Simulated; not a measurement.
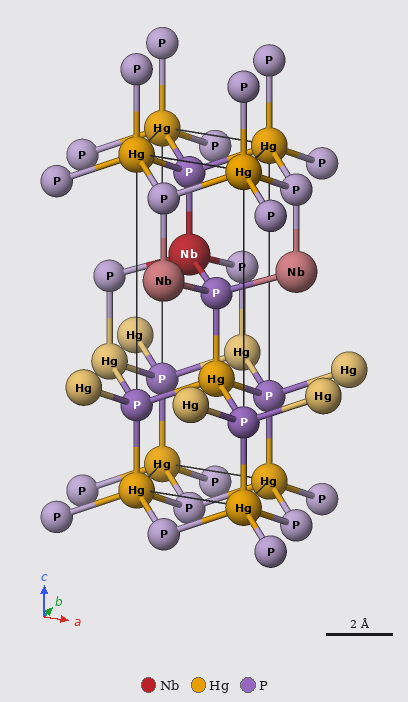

The input geometry (ball-and-stick view of the cell of the calculation, seen slightly off an axis; neighbours outside the cell are drawn fainter). An atom can appear more than once, as a periodic image. Near neighbours in the periodic cell (some may lie outside the picture): Nb has 4 P at 2.57 to 2.61 Å; Hg has 4 P at 2.66 to 2.68 Å; P has 4 Hg at 2.66 to 2.67 Å; P has 1 Hg at 2.68 Å and 3 Nb at 2.61 Å; P has 3 Hg at 2.66 Å and 1 Nb at 2.57 Å.

Geometry relaxation of NbHg2P3 (part 1 of 2)

- system: NbHg2P3 (P3m1, 6 atoms in the cell)
- method: DFT, PBEsol, plane waves, PAW, no spin polarisation

The structure was built on a prototype by a generator; it need not be a known phase.

Input file
```yaml
crystal:
  lattice:
    - [4.32760255, 0.0, 0.0]
    - [-2.16380128, 3.74781375, 0.0]
    - [0.0, 0.0, 10.5170812]
  atoms:
    - { symbol: Nb, position: [0.33333333, 0.66666667, 0.66410858] }
    - { symbol: Hg, position: [0.0, 0.0, 0.99686164] }
    - { symbol: Hg, position: [0.66666667, 0.33333333, 0.33764196] }
    - { symbol: P, position: [0.0, 0.0, 0.25037032] }
    - { symbol: P, position: [0.66666667, 0.33333333, 0.59208768] }
    - { symbol: P, position: [0.33333333, 0.66666667, 0.90892982] }
kpoints:
  mp_grid: { grid: [6, 6, 2] }
hamiltonian:
  xc: pbesol
scf:
  occupations: { method: fermi_dirac, width: 0.03 }
relax:
  f_tol: 0.01
  cell: {}
  max_steps: 120
```

Run as:
```bash
dft run input.yaml --threads 2 --pin off --max-ram 2211MiB --backend cpu --events-out ev --progress --plain --runs-dir out
```

Output
```
Engine: dft, aarch64-unknown-linux-gnu
Pseudopotentials: kind: paw
Pseudopotential: Nb, paw, valence charge 13, recommended cutoff 420 eV (normal), Nb.paw
Pseudopotential: Hg, paw, valence charge 20, recommended cutoff 420 eV (normal), Hg.paw
Pseudopotential: P, paw, valence charge 5, recommended cutoff 420 eV (normal), P.paw
Functional definition: PBEsol
  exchange = pbesol_x
  correlation = pbesol_c
Crystal: 6 atoms, lattice volume = 170.577 Å³
Basis set: ecut = 420 eV, 3341 PW (Γ), exchange–correlation on 60×60×144 points (8 copies of the dense FFT grid, shifted against one another)
Bands: 41, of which v1, the nominal top of the filled ones, is band 34 counted from 1 (33 counted from 0)
Symmetry: 6 space group operations
Space group: P3m1 (ITA 156), of the structure as read, at distance tolerance 5.5e-5 Å
k-points: 14 of 72 (time reversal used)
Non-local potential: Nb, projectors of the file, l = 0: 3, l = 1: 2, l = 2: 2, l = 3: 1
Non-local potential: Hg, projectors of the file, l = 0: 3, l = 1: 2, l = 2: 2, l = 3: 1
Non-local potential: P, projectors of the file, l = 0: 2, l = 1: 2, l = 2: 2
PAW form: soft (Blöchl's): semilocal exchange-correlation on the pseudo side does not see the compensation charge
PAW frozen core: Nb, regenerated for the run's functional, and the local potential with it (the file was generated under x = pbe(κ = 0.804, μ = 0.2195149727645171), c = pbe(β = 0.06672455060314922))
PAW frozen core: Hg, regenerated for the run's functional, and the local potential with it (the file was generated under x = pbe(κ = 0.804, μ = 0.2195149727645171), c = pbe(β = 0.06672455060314922))
PAW frozen core: P, regenerated for the run's functional, and the local potential with it (the file was generated under x = pbe(κ = 0.804, μ = 0.2195149727645171), c = pbe(β = 0.06672455060314922))
PAW one-centre angular grid: Nb, 590 points (default); XC on 64 Gauss nodes
PAW one-centre angular grid: Hg, 590 points (default); XC on 64 Gauss nodes
PAW one-centre angular grid: P, 110 points (default); XC on 64 Gauss nodes
Initial density: superposition of atomic densities (neutral atoms: chi_scale 0, normalization atom), corrected by the library's trained network
Initial wavefunctions: pseudopotential atomic-orbital guess
Functional: x = pbesol(κ = 0.804, μ = 0.12345679012345678), c = pbesol(β = 0.046)
SCF iter   1: F=—  HF=-34049.258305 eV  |F-HF|=—  |Δ(HF+E_count)|=         —  Δρ=5.84e-3  dr2=1.73e-1  ethr=1.77e-3  ⟨swp⟩=9.5  Hψ=2612  notcnv=0  defer=1
preconditioner: auto → LDOS  [insulator: Δε(μ)=0.270 eV  Ē_g=7.050 eV  σ=0.030 eV  W_gap=0.51  n_scr=36 (ndim 8)  ℏωp=18.9 eV  f_vac=0.069  D(μ)=5.89/eV (n_scr^D=50)  ε∞_Penn≈8.2  β→1.0]
SCF iter   2: F=—  HF=-34049.263401 eV  |F-HF|=—  |Δ(HF+E_count)|=   5.10e-3  Δρ=5.88e-3  dr2=3.16e-1  ethr=2.54e-4  ⟨swp⟩=3.2  Hψ=1152  notcnv=0  defer=17
SCF iter   3: F=—  HF=-34049.233451 eV  |F-HF|=—  |Δ(HF+E_count)|=   3.00e-2  Δρ=2.48e-3  dr2=5.00e-2  ethr=2.54e-4  ⟨swp⟩=3.4  Hψ=873  notcnv=0  defer=17
SCF iter   4: F=—  HF=-34049.229805 eV  |F-HF|=—  |Δ(HF+E_count)|=   3.65e-3  Δρ=5.58e-4  dr2=1.88e-3  ethr=7.35e-5  ⟨swp⟩=2.1  Hψ=717  notcnv=0  defer=17
SCF iter   5: F=—  HF=-34049.229716 eV  |F-HF|=—  |Δ(HF+E_count)|=   8.93e-5  Δρ=2.69e-4  dr2=3.15e-4  ethr=2.77e-6  ⟨swp⟩=2.0  Hψ=775  notcnv=0  defer=17
SCF iter   6: F=—  HF=-34049.229704 eV  |F-HF|=—  |Δ(HF+E_count)|=   1.22e-5  Δρ=1.19e-4  dr2=4.47e-5  ethr=4.63e-7  ⟨swp⟩=2.0  Hψ=740  notcnv=0  defer=17
SCF iter   7: F=—  HF=-34049.229718 eV  |F-HF|=—  |Δ(HF+E_count)|=   1.44e-5  Δρ=5.30e-5  dr2=9.16e-6  ethr=6.57e-8  ⟨swp⟩=2.0  Hψ=804  notcnv=0  defer=17
SCF iter   8: F=—  HF=-34049.229718 eV  |F-HF|=—  |Δ(HF+E_count)|=   2.10e-7  Δρ=2.77e-5  dr2=2.84e-6  ethr=1.35e-8  ⟨swp⟩=2.0  Hψ=681  notcnv=0  defer=17
SCF iter   9: F=—  HF=-34049.229718 eV  |F-HF|=—  |Δ(HF+E_count)|=   1.11e-7  Δρ=1.09e-5  dr2=4.06e-7  ethr=4.18e-9  ⟨swp⟩=1.9  Hψ=589  notcnv=0  defer=17
SCF iter  10: F=-34049.229718 eV  HF=-34049.229718 eV  |F-HF|=6.72e-9  |Δ(HF+E_count)|=   1.79e-8  Δρ=3.55e-6  dr2=2.45e-8  ethr=1.47e-10  ⟨swp⟩=5.0  Hψ=2151  notcnv=0
SCF 1 converged in 10 iterations: F = -34049.229718 eV  dr2 = 2.45e-8
  greatest PAW one-centre occupation: 1.000 electrons in one spin orbital (limit 2), on the Hg atom at site 2 (counted from 0), in its partial waves of l = 0
relax step   1: F+E_penalty+E_count = -34049.22971804 eV  Δ(F+E_penalty+E_count) = +0.000e0 eV  max|allowed force component| = 2.059e0 eV/Å  Δτ_max = 0.0000 Å  P = -10.267 GPa  Ω = 170.577 Å³  (10 SCF iters, dr2 threshold 1.00e-7 eV, accepted)
Crystal: 6 atoms, lattice volume = 148.702 Å³
Basis set: ecut = 420 eV, 2877 PW (Γ), exchange–correlation on 60×60×144 points (8 copies of the dense FFT grid, shifted against one another)
Initial density: handed on by an earlier stage of this run
Initial wavefunctions: those handed on with the density
SCF iter   1: F=—  HF=-34050.968648 eV  |F-HF|=—  |Δ(HF+E_count)|=         —  Δρ=2.66e-2  dr2=8.27e0  ethr=3.10e-3  ⟨swp⟩=9.3  Hψ=2728  notcnv=0
preconditioner: auto → LDOS  [insulator: Δε(μ)=0.154 eV  Ē_g=7.457 eV  σ=0.030 eV  W_gap=0.56  n_scr=36 (ndim 8)  ℏωp=20.2 eV  f_vac=0.022  D(μ)=3.93/eV (n_scr^D=36)  ε∞_Penn≈8.3  β→1.0]
SCF iter   2: F=—  HF=-34050.769374 eV  |F-HF|=—  |Δ(HF+E_count)|=   1.99e-1  Δρ=2.02e-2  dr2=3.35e0  ethr=3.10e-3  ⟨swp⟩=3.1  Hψ=947  notcnv=0  defer=21
SCF iter   3: F=—  HF=-34050.483817 eV  |F-HF|=—  |Δ(HF+E_count)|=   2.86e-1  Δρ=3.16e-3  dr2=5.24e-2  ethr=3.10e-3  ⟨swp⟩=2.8  Hψ=797  notcnv=0  defer=16
SCF iter   4: F=—  HF=-34050.479116 eV  |F-HF|=—  |Δ(HF+E_count)|=   4.70e-3  Δρ=1.45e-3  dr2=9.33e-3  ethr=7.71e-5  ⟨swp⟩=3.0  Hψ=985  notcnv=0  defer=16
SCF iter   5: F=—  HF=-34050.477900 eV  |F-HF|=—  |Δ(HF+E_count)|=   1.22e-3  Δρ=5.04e-4  dr2=1.59e-3  ethr=1.37e-5  ⟨swp⟩=2.0  Hψ=883  notcnv=0  defer=16
SCF iter   6: F=—  HF=-34050.477719 eV  |F-HF|=—  |Δ(HF+E_count)|=   1.80e-4  Δρ=1.97e-4  dr2=1.59e-4  ethr=2.33e-6  ⟨swp⟩=2.1  Hψ=672  notcnv=0  defer=16
SCF iter   7: F=—  HF=-34050.477717 eV  |F-HF|=—  |Δ(HF+E_count)|=   2.58e-6  Δρ=1.45e-4  dr2=6.32e-5  ethr=2.33e-7  ⟨swp⟩=2.1  Hψ=770  notcnv=0  defer=16
SCF iter   8: F=—  HF=-34050.477713 eV  |F-HF|=—  |Δ(HF+E_count)|=   3.53e-6  Δρ=9.09e-5  dr2=3.10e-5  ethr=9.30e-8  ⟨swp⟩=2.1  Hψ=662  notcnv=0  defer=16
SCF iter   9: F=—  HF=-34050.477710 eV  |F-HF|=—  |Δ(HF+E_count)|=   2.59e-6  Δρ=4.62e-5  dr2=9.96e-6  ethr=4.56e-8  ⟨swp⟩=2.0  Hψ=635  notcnv=0  defer=16
SCF iter  10: F=—  HF=-34050.477710 eV  |F-HF|=—  |Δ(HF+E_count)|=   7.46e-7  Δρ=1.36e-5  dr2=8.26e-7  ethr=1.46e-8  ⟨swp⟩=1.6  Hψ=575  notcnv=0  defer=16
SCF iter  11: F=-34050.477710 eV  HF=-34050.477710 eV  |F-HF|=1.10e-8  |Δ(HF+E_count)|=   5.96e-8  Δρ=3.12e-6  dr2=2.38e-8  ethr=8.82e-10  ⟨swp⟩=4.7  Hψ=1840  notcnv=0
SCF 2 converged in 11 iterations: F = -34050.477710 eV  dr2 = 2.38e-8
[... from here on the iterations of each SCF are left out, up to the last one ...]
relax step   2: F+E_penalty+E_count = -34050.47770963 eV  Δ(F+E_penalty+E_count) = -1.248e0 eV  max|allowed force component| = 1.538e0 eV/Å  Δτ_max = 0.1585 Å  P = -2.273 GPa  Ω = 148.702 Å³  energy of the carried Pulay correction = +3.191e-3 eV  (11 SCF iters, dr2 threshold 6.00e-7 eV, accepted)
Crystal: 6 atoms, lattice volume = 139.885 Å³
Basis set: ecut = 420 eV, 2709 PW (Γ), exchange–correlation on 60×60×144 points (8 copies of the dense FFT grid, shifted against one another)
preconditioner: auto → LDOS  [metal: Δε(μ)=0.051 eV  Ē_g=7.954 eV  σ=0.030 eV  W_gap=0.40  n_scr=36 (ndim 8)  ℏωp=20.8 eV  f_vac=0.012  D(μ)=5.52/eV (n_scr^D=50)  β→1.0]
SCF 3 converged in 10 iterations: F = -34050.614731 eV  dr2 = 1.08e-7
relax step   3: F+E_penalty+E_count = -34050.61473130 eV  Δ(F+E_penalty+E_count) = -1.370e-1 eV  max|allowed force component| = 3.346e-1 eV/Å  Δτ_max = 0.1372 Å  P = +0.943 GPa  Ω = 139.885 Å³  energy of the carried Pulay correction = +4.604e-3 eV  (10 SCF iters, dr2 threshold 6.00e-7 eV, accepted)
Crystal: 6 atoms, lattice volume = 141.965 Å³
preconditioner: auto → LDOS  [metal: Δε(μ)=0.051 eV  Ē_g=8.047 eV  σ=0.030 eV  W_gap=0.40  n_scr=36 (ndim 8)  ℏωp=20.7 eV  f_vac=0.018  D(μ)=5.53/eV (n_scr^D=50)  β→1.0]
SCF 4 converged in 8 iterations: F = -34050.652571 eV  dr2 = 4.84e-7
relax step   4: F+E_penalty+E_count = -34050.65257071 eV  Δ(F+E_penalty+E_count) = -3.784e-2 eV  max|allowed force component| = 2.044e-1 eV/Å  Δτ_max = 0.0759 Å  P = -0.072 GPa  Ω = 141.965 Å³  energy of the carried Pulay correction = +4.264e-3 eV  (8 SCF iters, dr2 threshold 6.00e-7 eV, accepted)
Crystal: 6 atoms, lattice volume = 142.074 Å³
Basis set: ecut = 420 eV, 2737 PW (Γ), exchange–correlation on 60×60×144 points (8 copies of the dense FFT grid, shifted against one another)
preconditioner: auto → LDOS  [metal: Δε(μ)=0.082 eV  Ē_g=7.962 eV  σ=0.030 eV  W_gap=0.47  n_scr=36 (ndim 8)  ℏωp=20.7 eV  f_vac=0.019  D(μ)=4.95/eV (n_scr^D=36)  β→1.0]
SCF 5 converged in 7 iterations: F = -34050.684559 eV  dr2 = 5.99e-7
relax step   5: F+E_penalty+E_count = -34050.68455934 eV  Δ(F+E_penalty+E_count) = -3.199e-2 eV  max|allowed force component| = 3.523e-1 eV/Å  Δτ_max = 0.1269 Å  P = -0.542 GPa  Ω = 142.074 Å³  energy of the carried Pulay correction = +4.246e-3 eV  (7 SCF iters, dr2 threshold 6.00e-7 eV, accepted)
Crystal: 6 atoms, lattice volume = 140.492 Å³
preconditioner: auto → LDOS  [insulator: Δε(μ)=0.098 eV  Ē_g=7.902 eV  σ=0.030 eV  W_gap=0.51  n_scr=36 (ndim 8)  ℏωp=20.8 eV  f_vac=0.023  D(μ)=4.11/eV (n_scr^D=36)  ε∞_Penn≈7.9  β→1.0]
SCF 6 converged in 7 iterations: F = -34050.719822 eV  dr2 = 3.35e-7
relax step   6: F+E_penalty+E_count = -34050.71982218 eV  Δ(F+E_penalty+E_count) = -3.526e-2 eV  max|allowed force component| = 5.214e-1 eV/Å  Δτ_max = 0.1969 Å  P = -1.820 GPa  Ω = 140.492 Å³  energy of the carried Pulay correction = +4.504e-3 eV  (7 SCF iters, dr2 threshold 6.00e-7 eV, accepted)
Crystal: 6 atoms, lattice volume = 137.696 Å³
Basis set: ecut = 420 eV, 2665 PW (Γ), exchange–correlation on 60×60×144 points (8 copies of the dense FFT grid, shifted against one another)
preconditioner: auto → LDOS  [metal: Δε(μ)=0.012 eV  Ē_g=7.940 eV  σ=0.030 eV  W_gap=0.10  n_scr=36 (ndim 8)  ℏωp=21.0 eV  f_vac=0.024  D(μ)=4.39/eV (n_scr^D=36)  β→1.0]
SCF 7 converged in 7 iterations: F = -34050.772435 eV  dr2 = 1.28e-7
relax step   7: F+E_penalty+E_count = -34050.77243506 eV  Δ(F+E_penalty+E_count) = -5.261e-2 eV  max|allowed force component| = 5.297e-1 eV/Å  Δτ_max = 0.0912 Å  P = -1.410 GPa  Ω = 137.696 Å³  energy of the carried Pulay correction = +4.968e-3 eV  (7 SCF iters, dr2 threshold 6.00e-7 eV, accepted)
Crystal: 6 atoms, lattice volume = 131.084 Å³
Basis set: ecut = 420 eV, 2537 PW (Γ), exchange–correlation on 60×60×144 points (8 copies of the dense FFT grid, shifted against one another)
preconditioner: auto → LDOS  [metal: Δε(μ)=0.072 eV  Ē_g=8.103 eV  σ=0.030 eV  W_gap=0.45  n_scr=36 (ndim 8)  ℏωp=21.5 eV  f_vac=0.026  D(μ)=3.24/eV (n_scr^D=22)  β→1.0]
SCF 8 converged in 7 iterations: F = -34050.865765 eV  dr2 = 3.88e-7
relax step   8: F+E_penalty+E_count = -34050.86576501 eV  Δ(F+E_penalty+E_count) = -9.333e-2 eV  max|allowed force component| = 4.080e-1 eV/Å  Δτ_max = 0.1958 Å  P = +0.532 GPa  Ω = 131.084 Å³  energy of the carried Pulay correction = +6.098e-3 eV  (7 SCF iters, dr2 threshold 6.00e-7 eV, accepted)
Crystal: 6 atoms, lattice volume = 128.320 Å³
Basis set: ecut = 420 eV, 2465 PW (Γ), exchange–correlation on 60×60×144 points (8 copies of the dense FFT grid, shifted against one another)
preconditioner: auto → LDOS  [insulator: Δε(μ)=0.118 eV  Ē_g=8.216 eV  σ=0.030 eV  W_gap=0.75  n_scr=36 (ndim 8)  ℏωp=21.7 eV  f_vac=0.028  D(μ)=1.69/eV (n_scr^D=4)  ε∞_Penn≈8.0  β→1.0]
SCF 9 converged in 8 iterations: F = -34050.836438 eV  dr2 = 5.88e-8
relax step   9: F+E_penalty+E_count = -34050.83643826 eV  Δ(F+E_penalty+E_count) = +2.933e-2 eV  max|allowed force component| = 5.618e-1 eV/Å  Δτ_max = 0.1930 Å  P = -0.812 GPa  Ω = 128.320 Å³  energy of the carried Pulay correction = +6.586e-3 eV  (8 SCF iters, dr2 threshold 6.00e-7 eV, rejected (line search))
Crystal: 6 atoms, lattice volume = 131.095 Å³
Basis set: ecut = 420 eV, 2549 PW (Γ), exchange–correlation on 60×60×144 points (8 copies of the dense FFT grid, shifted against one another)
preconditioner: auto → LDOS  [insulator: Δε(μ)=0.118 eV  Ē_g=8.199 eV  σ=0.030 eV  W_gap=0.75  n_scr=36 (ndim 8)  ℏωp=21.5 eV  f_vac=0.025  D(μ)=2.21/eV (n_scr^D=4)  ε∞_Penn≈7.9  β→1.0]
SCF 10 converged in 10 iterations: F = -34050.882984 eV  dr2 = 3.16e-11
relax step  10: F+E_penalty+E_count = -34050.88298420 eV  Δ(F+E_penalty+E_count) = -1.722e-2 eV  max|allowed force component| = 2.440e-1 eV/Å  Δτ_max = 0.0937 Å  P = -0.972 GPa  Ω = 131.095 Å³  energy of the carried Pulay correction = +6.096e-3 eV  (10 SCF iters, accepted)
Crystal: 6 atoms, lattice volume = 127.973 Å³
Basis set: ecut = 420 eV, 2501 PW (Γ), exchange–correlation on 60×60×144 points (8 copies of the dense FFT grid, shifted against one another)
preconditioner: auto → LDOS  [metal: Δε(μ)=0.026 eV  Ē_g=8.228 eV  σ=0.030 eV  W_gap=0.21  n_scr=36 (ndim 8)  ℏωp=21.8 eV  f_vac=0.028  D(μ)=3.84/eV (n_scr^D=36)  β→1.0]
SCF 11 converged in 6 iterations: F = -34050.891923 eV  dr2 = 3.24e-7
relax step  11: F+E_penalty+E_count = -34050.89192269 eV  Δ(F+E_penalty+E_count) = -8.938e-3 eV  max|allowed force component| = 1.990e-1 eV/Å  Δτ_max = 0.1000 Å  P = +0.613 GPa  Ω = 127.973 Å³  energy of the carried Pulay correction = +6.647e-3 eV  (6 SCF iters, dr2 threshold 6.00e-7 eV, accepted)
Crystal: 6 atoms, lattice volume = 128.937 Å³
Basis set: ecut = 420 eV, 2513 PW (Γ), exchange–correlation on 60×60×144 points (8 copies of the dense FFT grid, shifted against one another)
preconditioner: auto → LDOS  [insulator: Δε(μ)=0.095 eV  Ē_g=8.257 eV  σ=0.030 eV  W_gap=0.63  n_scr=36 (ndim 8)  ℏωp=21.7 eV  f_vac=0.026  D(μ)=2.48/eV (n_scr^D=10)  ε∞_Penn≈7.9  β→1.0]
SCF 12 converged in 6 iterations: F = -34050.899309 eV  dr2 = 2.68e-7
relax step  12: F+E_penalty+E_count = -34050.89930929 eV  Δ(F+E_penalty+E_count) = -7.387e-3 eV  max|allowed force component| = 8.217e-2 eV/Å  Δτ_max = 0.0471 Å  P = -0.095 GPa  Ω = 128.937 Å³  energy of the carried Pulay correction = +6.476e-3 eV  (6 SCF iters, dr2 threshold 6.00e-7 eV, accepted)
Crystal: 6 atoms, lattice volume = 129.052 Å³
preconditioner: auto → LDOS  [insulator: Δε(μ)=0.100 eV  Ē_g=8.238 eV  σ=0.030 eV  W_gap=0.66  n_scr=36 (ndim 8)  ℏωp=21.7 eV  f_vac=0.026  D(μ)=2.65/eV (n_scr^D=22)  ε∞_Penn≈7.9  β→1.0]
SCF 13 converged in 5 iterations: F = -34050.899937 eV  dr2 = 3.37e-7
relax step  13: F+E_penalty+E_count = -34050.89993669 eV  Δ(F+E_penalty+E_count) = -6.274e-4 eV  max|allowed force component| = 1.490e-2 eV/Å  Δτ_max = 0.0143 Å  P = +0.015 GPa  Ω = 129.052 Å³  energy of the carried Pulay correction = +6.456e-3 eV  (5 SCF iters, dr2 threshold 4.22e-7 eV, accepted)
Crystal: 6 atoms, lattice volume = 129.060 Å³
preconditioner: auto → LDOS  [insulator: Δε(μ)=0.103 eV  Ē_g=8.238 eV  σ=0.030 eV  W_gap=0.68  n_scr=36 (ndim 8)  ℏωp=21.7 eV  f_vac=0.026  D(μ)=2.61/eV (n_scr^D=22)  ε∞_Penn≈7.9  β→1.0]
SCF 14 converged in 5 iterations: F = -34050.899960 eV  dr2 = 5.59e-9
relax step  14: F+E_penalty+E_count = -34050.89995959 eV  Δ(F+E_penalty+E_count) = -2.290e-5 eV  max|allowed force component| = 3.925e-3 eV/Å  Δτ_max = 0.0019 Å  P = +0.000 GPa  Ω = 129.060 Å³  energy of the carried Pulay correction = +6.454e-3 eV  (5 SCF iters, dr2 threshold 1.39e-8 eV, accepted)
Basis set: ecut = 420 eV, 2513 PW (Γ), exchange–correlation on 60×60×120 points (8 copies of the dense FFT grid, shifted against one another)
Initial wavefunctions: pseudopotential atomic-orbital guess (no wavefunctions were taken with the density)
iter 1 solved again at ethr=2.11e-7 eV; its pass at ethr=3.10e-3 eV (dr2=1.44e-4 eV) is discarded
SCF iter   1: F=—  HF=-34050.895659 eV  |F-HF|=—  |Δ(HF+E_count)|=         —  Δρ=3.31e-4  dr2=2.02e-5  ethr=2.11e-7  ⟨swp⟩=4.1  Hψ=4068  notcnv=0
preconditioner: auto → LDOS  [insulator: Δε(μ)=0.102 eV  Ē_g=8.238 eV  σ=0.030 eV  W_gap=0.67  n_scr=36 (ndim 8)  ℏωp=21.7 eV  f_vac=0.027  D(μ)=2.62/eV (n_scr^D=22)  ε∞_Penn≈7.9  β→1.0]
SCF iter   2: F=—  HF=-34050.895692 eV  |F-HF|=—  |Δ(HF+E_count)|=   3.34e-5  Δρ=7.98e-5  dr2=5.54e-6  ethr=2.97e-8  ⟨swp⟩=2.0  Hψ=1043  notcnv=0
SCF iter   3: F=—  HF=-34050.895685 eV  |F-HF|=—  |Δ(HF+E_count)|=   7.10e-6  Δρ=2.84e-5  dr2=9.42e-7  ethr=8.15e-9  ⟨swp⟩=2.0  Hψ=1045  notcnv=0
SCF iter   4: F=—  HF=-34050.895685 eV  |F-HF|=—  |Δ(HF+E_count)|=   2.69e-7  Δρ=5.78e-6  dr2=3.70e-8  ethr=1.39e-9  ⟨swp⟩=2.0  Hψ=980  notcnv=0
SCF iter   5: F=—  HF=-34050.895685 eV  |F-HF|=—  |Δ(HF+E_count)|=   1.16e-8  Δρ=1.13e-6  dr2=2.24e-9  ethr=5.43e-11  ⟨swp⟩=2.4  Hψ=1105  notcnv=0
SCF iter   6: F=—  HF=-34050.895685 eV  |F-HF|=—  |Δ(HF+E_count)|=  1.53e-10  Δρ=2.38e-7  dr2=7.73e-11  ethr=3.30e-12  ⟨swp⟩=2.4  Hψ=862  notcnv=0
SCF iter   7: F=-34050.895685 eV  HF=-34050.895685 eV  |F-HF|=1.46e-11  |Δ(HF+E_count)|=  2.18e-11  Δρ=5.48e-8  dr2=7.20e-12  ethr=1.00e-12  ⟨swp⟩=4.9  Hψ=1941  notcnv=0
SCF 15 converged in 7 iterations: F = -34050.895685 eV  dr2 = 7.20e-12
relax step  15: F+E_penalty+E_count = -34050.89568470 eV  Δ(F+E_penalty+E_count) = +4.275e-3 eV  max|allowed force component| = 4.139e-3 eV/Å  Δτ_max = 0.0000 Å  P = -0.011 GPa  Ω = 129.060 Å³  stress off target by 1.83e-2 GPa  SCF on the basis re-selected at this cell (its energy is not comparable with the rows above)  (7 SCF iters)
```

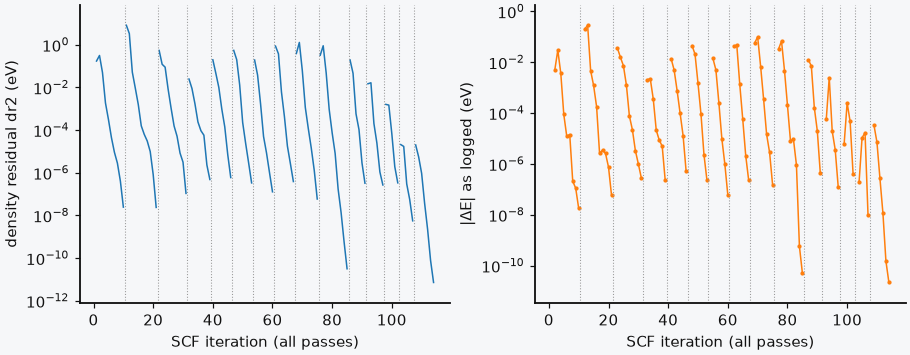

Convergence of the self-consistent field: density residual dr2 and size of the energy change against the SCF iteration. The dotted lines part the SCF passes of the relaxation: geometry steps, rejected trials and re-solves on a re-selected basis. The 15 passes take 5 to 11 iterations each, 114 in all.

Run time: the PBEsol relaxation behind this (6 atoms in its input) needed 64 s of wall time on 2 threads of Arm Neoverse V2, with a peak memory of 0.43 GiB. The host was shared, and the program was a development build.
